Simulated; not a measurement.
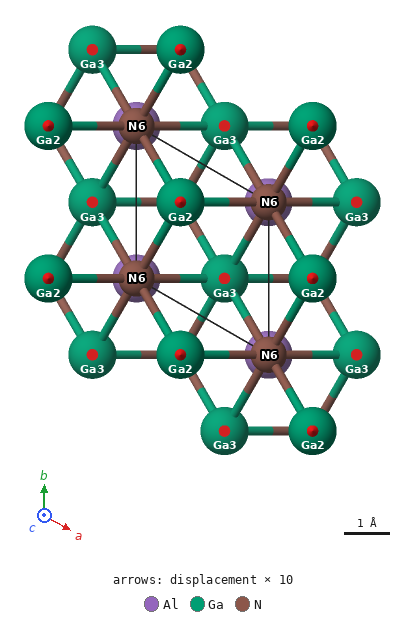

This is a relaxation of crystalline AlGa2N3 (a generated structure, set up in P-3m1) (coarse preliminary run). The starting structure is drawn; red arrows show the displacements (the part carried along by the change of the cell is left out), magnified 10 times.

Style: ball-and-stick. Shown: the cell of the calculation, along the c axis.

Computed with DFT PBE, scalar-relativistic, plane waves, PAW.

The input:
```yaml
crystal:
  lattice:
    - [3.40267053, 0.0, 0.0]
    - [-1.70133527, 2.94679912, 0.0]
    - [0.0, 0.0, 8.33480657]
  atoms:
    - { symbol: Al, position: [0.0, 0.0, 0.5] }
    - { symbol: Ga, position: [0.33333333, 0.66666667, 0.16666667] }
    - { symbol: Ga, position: [0.66666667, 0.33333333, 0.83333333] }
    - { symbol: "N", position: [0.33333333, 0.66666667, 0.66666667] }
    - { symbol: "N", position: [0.66666667, 0.33333333, 0.33333333] }
    - { symbol: "N", position: [0.0, 0.0, 0.0] }
basis:
  ecutwfc: 420
kpoints:
  mp_grid: { grid: [6, 6, 2] }
hamiltonian:
  xc: pbe
scf:
  occupations: { method: gaussian, width: 0.1 }
  lower_state_search: "off"
output:
  forces: true
  stress: true
  eigenvalues: true
relax:
  adjacent_minimum: "off"
  f_tol: 0.04
  max_steps: 70
  cell: { stress_tol: 0.4 }
```

Command:
```bash
dft run input.yaml --threads 1 --pin off --max-ram 2560MiB --backend cpu --events-out ev --progress --plain --runs-dir out
```

Q: Which element moves most?

A: Nitrogen: up to 0.067 Å, against 0.024 Å for gallium.

Q: What did the optimiser do to the structure, and how much energy did it gain?

A: The largest moves relative to the cell, 0.067 Å, are those of N4 and N5. N4 goes along −c. By element the largest moves are N 0.067 Å, Ga 0.024 Å. Al stays in place. Cell: a = b 3.403 → 2.972 Å (−12.7 %), c 8.335 → 7.285 Å (−12.6 %). Volume −33.3 %. Among the contacts that change: Al1–N4 2.406 → 2.064 Å, Ga2–N6 2.406 → 2.116 Å, Ga2–N5 2.406 → 2.127 Å. Bond angles that change, for instance: Al1–N4–Ga3 180.0° → 177.5°, Al1–N4–Al1 90.0° → 92.1°, N4–Al1–N5 90.0° → 87.9°. The space group stays P-3m1 (No. 164). Over 6 accepted moves (9 points after the start) the energy falls by 4.566 eV per cell of the calculation. Largest force component: 0.64 eV/Å at the start, 0.0037 eV/Å at the end. The pressure goes from −34.82 to −0.01 GPa. The line search rejected the trial step at point 5 of the run, counted from 0. The SCF was repeated twice at an unchanged geometry on a basis and grid sized afresh for the cell, which shifted the energy by 20.2 meV per cell of the calculation at most. The run took 19 s on 1 thread of Intel(R) Xeon(R) Platinum 8488C (Sapphire Rapids), with other jobs on the host, peak memory 0.4 GiB.
